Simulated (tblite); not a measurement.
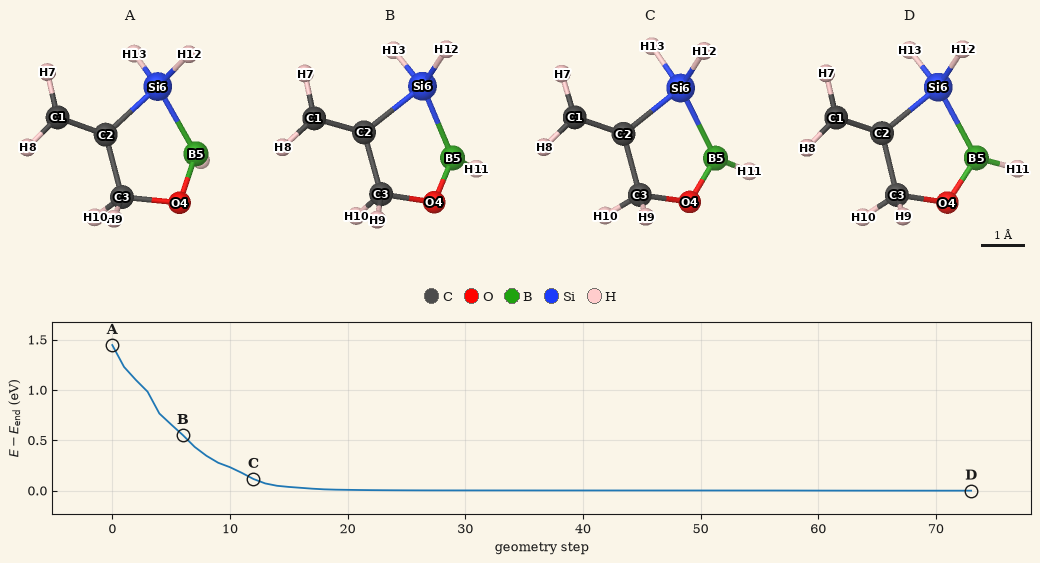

Frames of a relaxation of C3H7BOSi, marked on the history of the run. The picture is a ball-and-stick view, seen from a free direction.

The calculation used GFN2-xTB geometry optimisation, gas phase (tblite). 

Q: What happens along the run?

A: After 73 geometry steps the energy has fallen by 1.446 eV. The atom that moves furthest after the best rigid fit is H11 (0.98 Å). Largest moves by element: H 0.98 Å, O 0.58 Å, B 0.16 Å, C 0.15 Å, Si 0.13 Å. Near-neighbour distances that change, for instance: O4–B5 1.457 → 1.328 Å, C2–Si6 1.814 → 1.906 Å, B5–Si6 1.902 → 1.968 Å, C1–H7 1.095 → 1.076 Å. Among the angles between lasting bonds that change: Si6–B5–H11 116.1° → 134.9°, C3–O4–B5 108.2° → 120.3°, H12–Si6–H13 116.4° → 106.2°. Among other motions, torsion angles change about C3–O4 by about 30°. From step 0 to 6: H11 moves most (0.42 Å), energy −0.894 eV. From step 6 to 12: H11 moves most (0.35 Å), energy −0.436 eV. From step 12 to 73: H11 moves most (0.33 Å), energy −0.116 eV.

Run time: the GFN2-xTB geometry optimisation behind this (13 atoms in its input) took 0.29 s of wall time on one thread of Arm Neoverse V2, with a peak memory of 0.17 GiB. The host was shared with other jobs.
